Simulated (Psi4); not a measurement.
**Field calculation, with input and output: C₃N (charge −1)**

System: C₃N, charge −1.
Method: CC3/6-31G, RHF, sfX2C, in an applied electric field (Psi4 1.11).

The geometry comes from this level: GFN2-xTB.

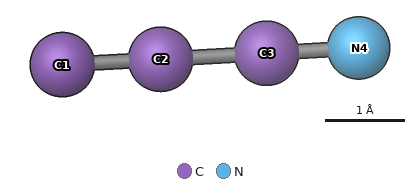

**Figure 1.** The input geometry (ball-and-stick view, seen at an oblique angle; atoms are numbered from 1 in the order of the input). Bond lengths as drawn: C–C 1.25 to 1.35 Å and C–N 1.17 Å.

**Input (c3n.in)**
```
memory 1600 MB

molecule {
  -1 1
  C      0.905590    -0.791660     1.475690
  C      0.310100    -0.274070     0.506370
  C     -0.330560     0.287750    -0.537400
  N     -0.885130     0.777980    -1.444660
  units angstrom
  symmetry c1
  no_reorient
  no_com
}

set scf_type pk
set perturb_h true
set perturb_with dipole
set perturb_dipole [0.0, 0.0, 0.002]
set relativistic x2c

energy('cc3/6-31G')
print_variables()
```

Command:
```bash
psi4 -n 1 c3n.in c3n.out
```

**The program's output**
```
Psi4 1.11 release

Relativistic analytic gradients are not implemented yet, re-routing to finite differences.

   => Loading Basis Set <=

    Name: 6-31G
    Role: ORBITAL
    Keyword: BASIS

         ---------------------------------------------------------
                                   SCF
                              RHF Reference
                        1 Threads,   1525 MiB Core
         ---------------------------------------------------------

  ==> Geometry <==

    Molecular point group: c1
    Full point group: C1

    Geometry (in Angstrom), charge = -1, multiplicity = 1:

       Center              X                  Y                   Z               Mass
    ------------   -----------------  -----------------  -----------------  -----------------
         C            0.905590000000    -0.791660000000     1.475690000000    12.000000000000
         C            0.310100000000    -0.274070000000     0.506370000000    12.000000000000
         C           -0.330560000000     0.287750000000    -0.537400000000    12.000000000000
         N           -0.885130000000     0.777980000000    -1.444660000000    14.003074004430

  Running in c1 symmetry.

  Rotational constants: A = 123017.57321  B =      0.16356  C =      0.16356 [cm^-1]
  Rotational constants: A = 3687974065.07593  B =   4903.37975  C =   4903.37349 [MHz]
  Nuclear repulsion =   70.415440317005803

  Charge       = -1
  Multiplicity = 1
  Electrons    = 26
  Nalpha       = 13
  Nbeta        = 13

  ==> Algorithm <==

  SCF Algorithm Type is PK.
  DIIS enabled.
  MOM disabled.
  Fractional occupation disabled.
  Guess Type is SAD.
  Energy threshold   = 1.00e-08
  Density threshold  = 1.00e-08
  Integral threshold = 1.00e-12

  ==> Primary Basis <==

  Basis Set: 6-31G
    Blend: 6-31G
    Number of shells: 20
    Number of basis functions: 36
    Number of Cartesian functions: 36
    Spherical Harmonics?: false
    Max angular momentum: 1

   => Loading Basis Set <=

    Name: (6-31G AUX)
    Role: DECON
    Keyword: BASIS_RELATIVISTIC

  ==> Integral Setup <==

  Using in-core PK algorithm.
   Calculation information:
      Number of atoms:                   4
      Number of AO shells:              20
      Number of primitives:             56
      Number of atomic orbitals:        36
      Number of basis functions:        36

      Integral cutoff                 1.00e-12
      Number of threads:                 1

  Performing in-core PK
  Using 444222 doubles for integral storage.
  We computed 20828 shell quartets total.
  Whereas there are 22155 unique shell quartets.

  ==> DiskJK: Disk-Based J/K Matrices <==

    J tasked:                  Yes
    K tasked:                  Yes
    wK tasked:                  No
    Memory [MiB]:             1144
    Schwarz Cutoff:          1E-12

 OEINTS: Using relativistic (X2C) overlap, kinetic, and potential integrals.
  Perturbing V by 0.002000 mu(z).

  perturb_with = DIPOLE         ------------------------------------------------------------
         Spin-Free X2C Integrals at the One-Electron Level (SFX2C-1e)
         ------------------------------------------------------------

  ==> X2C Options <==

    Computational Basis: 6-31G
    X2C Basis: (6-31G AUX)
    The X2C Hamiltonian will be computed in the X2C Basis

    Perturbing V by 0.002000 mu(z).

    Comparing only 36 out of 88 elements of H_Dirac

    The 1-norm of |H_X2C - H_Dirac| is: 23.502457488612

    WARNING: The X2C and Dirac Hamiltonians have substatially different eigenvalues!
             This is probably caused by the recontraction of the basis set.

  Minimum eigenvalue in the overlap matrix is 5.7267967585E-04.
  Reciprocal condition number of the overlap matrix is 1.4529500449E-04.
    Using symmetric orthogonalization.

  ==> Pre-Iterations <==

  SCF Guess: Superposition of Atomic Densities via on-the-fly atomic UHF (no occupation information).

   -------------------------
    Irrep   Nso     Nmo
   -------------------------
     A         36      36
   -------------------------
    Total      36      36
   -------------------------

  ==> Iterations <==

                        Total Energy        Delta E     RMS |[F,P]|

   @RHF iter SAD:  -166.62340410947968   -1.66623e+02   0.00000e+00
   @RHF iter   1:  -167.89620884517205   -1.27280e+00   9.91478e-03 DIIS/ADIIS
   @RHF iter   2:  -167.93699195804700   -4.07831e-02   7.16983e-03 DIIS/ADIIS
   @RHF iter   3:  -167.96445173712374   -2.74598e-02   1.58020e-03 DIIS/ADIIS
   @RHF iter   4:  -167.96612304682293   -1.67131e-03   3.02483e-04 DIIS/ADIIS
   @RHF iter   5:  -167.96621348746564   -9.04406e-05   6.36282e-05 DIIS
   @RHF iter   6:  -167.96621777076419   -4.28330e-06   2.37326e-05 DIIS
   @RHF iter   7:  -167.96621826303465   -4.92270e-07   1.14036e-05 DIIS
   @RHF iter   8:  -167.96621836068189   -9.76472e-08   1.51397e-06 DIIS
   @RHF iter   9:  -167.96621836288546   -2.20356e-09   2.87364e-07 DIIS
   @RHF iter  10:  -167.96621836296111   -7.56586e-11   3.30236e-08 DIIS
   @RHF iter  11:  -167.96621836296259   -1.47793e-12   8.86584e-09 DIIS
  Energy and wave function converged.

  ==> Post-Iterations <==

    Orbital Energies [Eh]
    ---------------------

    Doubly Occupied:

       1A    -15.405130     2A    -11.123398     3A    -11.029313
       4A    -11.006095     5A     -1.048996     6A     -0.820231
       7A     -0.639874     8A     -0.368825     9A     -0.324768
      10A     -0.324766    11A     -0.208971    12A     -0.148016
      13A     -0.148013

    Virtual:

      14A      0.336948    15A      0.336949    16A      0.558233
      17A      0.582876    18A      0.582900    19A      0.707595
      20A      0.769592    21A      0.931213    22A      0.931218
      23A      0.957517    24A      1.035628    25A      1.049917
      26A      1.049925    27A      1.135523    28A      1.191464
      29A      1.191472    30A      1.308133    31A      1.308139
      32A      1.488540    33A      1.605446    34A      1.730127
      35A      1.947894    36A      2.239388

    Final Occupation by Irrep:
              A
    DOCC [    13 ]
    NA   [    13 ]
    NB   [    13 ]

  @RHF Final Energy:  -167.96621836296259

   => Energetics <=

    Nuclear Repulsion Energy =             70.4154403170058032
    One-Electron Energy =                -371.5705255351485903
    Two-Electron Energy =                 133.1888668551802084
    Total Energy =                       -167.9662183629625929

Computation Completed

Properties will be evaluated at   0.000000,   0.000000,   0.000000 [a0]

Properties computed using the SCF density matrix

 Multipole Moments:

 ------------------------------------------------------------------------------------
     Multipole            Electronic (a.u.)      Nuclear  (a.u.)        Total (a.u.)
 ------------------------------------------------------------------------------------

 L = 1.  Multiply by 2.5417464519 to convert [e a0] to [Debye]
 Dipole X            :          1.3152796           -1.6726533           -0.3573737
 Dipole Y            :         -1.1607814            1.4701691            0.3093878
 Dipole Z            :          2.1198995           -2.7300117           -0.6101122
 Magnitude           :                                                    0.7717990

 ------------------------------------------------------------------------------------

	total time  =          1 seconds =       0.02 minutes
   => Loading Basis Set <=

    Name: (6-31G AUX)
    Role: DECON
    Keyword: BASIS_RELATIVISTIC

 MINTS: Wrapper to libmints.

   Calculation information:
      Number of threads:                 1
      Number of atoms:                   4
      Number of AO shells:              20
      Number of SO shells:              20
      Number of primitives:             56
      Number of atomic orbitals:        36
      Number of basis functions:        36

      Number of irreps:                  1
      Integral cutoff                 1.00e-12
      Number of functions per irrep: [  36 ]

 OEINTS: Overlap, kinetic, potential, dipole, and quadrupole integrals
         stored in file 35.

      Computing two-electron integrals...done
      Computed 211876 non-zero two-electron integrals.
        Stored in file 33.

	Wfn Parameters:
	--------------------
	Wavefunction         = CC3
	Number of irreps     = 1
	Number of MOs        = 36
	Number of active MOs = 36
	AO-Basis             = NONE
	Semicanonical        = false
	Reference            = RHF
	Print Level          = 1

	IRREP	# MOs	# FZDC	# DOCC	# SOCC	# VIRT	# FZVR
	-----	-----	------	------	------	------	------
	 A	   36	    0	    13	    0	    23	    0
	Transforming integrals...
	IWL integrals will be deleted.
	(OO|OO)...
	Presorting SO-basis two-electron integrals.
	Sorting File: SO Ints (nn|nn) nbuckets = 1
	Constructing frozen core operators
	Starting first half-transformation.
	Sorting half-transformed integrals.
	First half integral transformation complete.
	Starting second half-transformation.
	Two-electron integral transformation complete.
	(OO|OV)...
	Starting second half-transformation.
	Two-electron integral transformation complete.
	(OO|VV)...
	Starting second half-transformation.
	Two-electron integral transformation complete.
	(OV|OO)...
	Starting first half-transformation.
	Sorting half-transformed integrals.
	First half integral transformation complete.
	Starting second half-transformation.
	Two-electron integral transformation complete.
	(OV|OV)...
	Starting second half-transformation.
	Two-electron integral transformation complete.
	(OV|VV)...
	Starting second half-transformation.
	Two-electron integral transformation complete.
	(VV|OO)...
	Starting first half-transformation.
	Sorting half-transformed integrals.
	First half integral transformation complete.
	Starting second half-transformation.
	Two-electron integral transformation complete.
	(VV|OV)...
	Starting second half-transformation.
	Two-electron integral transformation complete.
	(VV|VV)...
	Starting second half-transformation.
	Two-electron integral transformation complete.
	Frozen core energy     =      0.00000000000000

	Size of irrep 0 of <ab|cd> integrals:      0.280 (MW) /      2.239 (MB)
	Total:                                     0.280 (MW) /      2.239 (MB)

	Size of irrep 0 of <ia|bc> integrals:      0.158 (MW) /      1.265 (MB)
	Total:                                     0.158 (MW) /      1.265 (MB)

	Size of irrep 0 of tijab amplitudes:       0.089 (MW) /      0.715 (MB)
	Total:                                     0.089 (MW) /      0.715 (MB)

	Nuclear Rep. energy          =     70.41544031700580
	SCF energy                   =   -167.96621836296259
	One-electron energy          =   -371.57052573513153
	Two-electron energy          =    133.18886705516283
	Reference energy             =   -167.96621836296288

	total time  =          0 seconds =       0.00 minutes
            **************************
            *                        *
            *        CCENERGY        *
            *                        *
            **************************

    Nuclear Rep. energy (wfn)     =   70.415440317005803
    SCF energy          (wfn)     = -167.966218362962593
    Reference energy    (file100) = -167.966218362962877

    Input parameters:
    -----------------
    Wave function   =     CC3
    Reference wfn   =     RHF
    Brueckner       =     No
    Memory (Mbytes) =     1600.0
    Maxiter         =     50
    R_Convergence   =     1.0e-07
    E_Convergence   =     1.0e-06
    Restart         =     Yes
    DIIS            =     Yes
    AO Basis        =     NONE
    ABCD            =     NEW
    Cache Level     =     2
    Cache Type      =     LOW
    Print Level     =     1
    Num. of threads =     1
    # Amps to Print =     10
    Print MP2 Amps? =     No
    Analyze T2 Amps =     No
    Print Pair Ener =     No
    Local CC        =     No
    T3 Ws incore    =     No
    SCS-MP2         =     False
    SCSN-MP2        =     False
    SCS-CCSD        =     False

MP2 correlation energy -0.3785194473860153
                Solving CC Amplitude Equations
                ------------------------------
  Iter             Energy              RMS        T1Diag      D1Diag    New D1Diag    D2Diag
  ----     ---------------------    ---------   ----------  ----------  ----------   --------
     0        -0.378519447386015    0.000e+00    0.000000    0.000000    0.000000    0.168059
     1        -0.379321618936846    7.435e-02    0.009293    0.026131    0.026131    0.177042
     2        -0.394482460308284    3.211e-02    0.010659    0.028965    0.028965    0.193450
     3        -0.398271652989987    1.392e-02    0.012441    0.034039    0.034039    0.202420
     4        -0.398881785411990    4.984e-03    0.012635    0.034564    0.034564    0.205849
     5        -0.399085137189984    1.718e-03    0.012713    0.034916    0.034916    0.207013
     6        -0.399018473371034    6.035e-04    0.012698    0.034905    0.034905    0.207131
     7        -0.399018179684644    1.736e-04    0.012699    0.034920    0.034920    0.207174
     8        -0.399018334382942    4.891e-05    0.012701    0.034923    0.034923    0.207178
     9        -0.399016965317300    1.651e-05    0.012701    0.034923    0.034923    0.207176
    10        -0.399017249565616    6.818e-06    0.012701    0.034923    0.034923    0.207175
    11        -0.399017121495330    2.027e-06    0.012701    0.034923    0.034923    0.207175
    12        -0.399017201549111    7.110e-07    0.012701    0.034923    0.034923    0.207175
    13        -0.399017206147288    2.007e-07    0.012701    0.034923    0.034923    0.207175
    14        -0.399017203798384    7.856e-08    0.012701    0.034923    0.034923    0.207175

    Iterations converged.

    Largest TIA Amplitudes:
             11  11         0.0220858827
             12  12        -0.0220816665
             12   3         0.0172490658
             11   4         0.0172375360
             11   0         0.0141826754
             12   1         0.0141814383
              9   1        -0.0141423854
              8   0        -0.0141410888
              8   8        -0.0125758449
              9   7        -0.0125723743

    Largest TIjAb Amplitudes:
     12  12   1   1        -0.0929447008
     11  11   0   0        -0.0929409472
     11  12   0   1        -0.0628089997
     12  11   1   0        -0.0628089997
      8   8   0   0        -0.0555862884
      9   9   1   1        -0.0555860241
     12  12   3   3        -0.0440701374
     11  11   4   4        -0.0440197978
      9  12   1   3        -0.0402969705
     12   9   3   1        -0.0402969705

    SCF energy       (wfn)                    = -167.966218362962593
    Reference energy (file100)                = -167.966218362962877

    Opposite-spin MP2 correlation energy      =   -0.275054171096883
    Same-spin MP2 correlation energy          =   -0.103465276289132
    Singles MP2 correlation energy            =   -0.000000000000000
    MP2 correlation energy                    =   -0.378519447386015
      * MP2 total energy                      = -168.344737810348903
    CC3 correlation energy                    =   -0.399017203798384
      * CC3 total energy                      = -168.365235566761271

  Variable Map:
  ----------------------------------------------------------------------------
  "CC D1 DIAGNOSTIC"                     =>       0.034923396270
  "CC D2 DIAGNOSTIC"                     =>       0.207175019824
  "CC NEW D1 DIAGNOSTIC"                 =>       0.034923396270
  "CC T1 DIAGNOSTIC"                     =>       0.012701021922
  "CC3 CORRELATION ENERGY"               =>      -0.399017203798
  "CC3 TOTAL ENERGY"                     =>    -168.365235566761
  "CURRENT CORRELATION ENERGY"           =>      -0.399017203798
  "CURRENT ENERGY"                       =>    -168.365235566761
  "CURRENT REFERENCE ENERGY"             =>    -167.966218362963
  "DD SOLVATION ENERGY"                  =>       0.000000000000
  "HF KINETIC ENERGY"                    =>     167.584914625705
  "HF POTENTIAL ENERGY"                  =>    -335.551132988668
  "HF TOTAL ENERGY"                      =>    -167.966218362963
  "HF VIRIAL RATIO"                      =>       2.002275286759
  "MP2 CORRELATION ENERGY"               =>      -0.378519447386
  "MP2 DOUBLES ENERGY"                   =>      -0.378519447386
  "MP2 OPPOSITE-SPIN CORRELATION ENERGY" =>      -0.275054171097
  "MP2 SAME-SPIN CORRELATION ENERGY"     =>      -0.103465276289
  "MP2 SINGLES ENERGY"                   =>      -0.000000000000
  "MP2 TOTAL ENERGY"                     =>    -168.344737810349
  "NUCLEAR REPULSION ENERGY"             =>      70.415440317006
  "ONE-ELECTRON ENERGY"                  =>    -371.570525535149
  "PCM POLARIZATION ENERGY"              =>       0.000000000000
  "PE ENERGY"                            =>       0.000000000000
  "SCF ITERATION ENERGY"                 =>    -167.966218362963
  "SCF ITERATIONS"                       =>      11.000000000000
  "SCF TOTAL ENERGY"                     =>    -167.966218362963
  "TWO-ELECTRON ENERGY"                  =>     133.188866855180

  Array Variable Map:
  ----------------------------------------------------------------------------
  "CURRENT DIPOLE"                       =>      -0.357373693583 ... -0.610112241101 1 by 3
  "SCF DIPOLE"                           =>      -0.357373693583 ... -0.610112241101 1 by 3
  "SCF TOTAL ENERGIES"                   =>    -166.623404109480 ... -167.966218362963 1 by 12

    Psi4 run time: 0:00:20.93
```

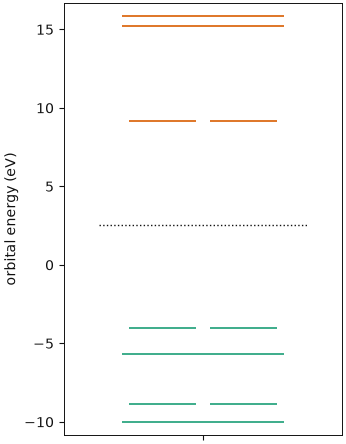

**Figure 2.** Orbital energies near the frontier (SCF reference); the dotted line parts filled from empty levels, and levels within 0.02 eV of each other stand side by side. Highest filled −4.03 eV, lowest empty 9.17 eV, 13.20 eV apart.

**Results in brief**

```tsv
quantity	value
outcome	converged
total energy	−168.365236 hartree
SCF energy	−167.966218 hartree
MP2 energy	−168.344738 hartree
correlation energy	−0.399017 hartree
basis functions	36
T1 diagnostic	0.013
HOMO of the SCF reference	−4.03 eV
LUMO of the SCF reference	9.17 eV
hardware	1 thread of Intel Xeon @ 2.50GHz (Skylake/Cascade Lake), 16 GiB of memory available, shared host
wall time	23 s
peak memory	0.21 GiB
```
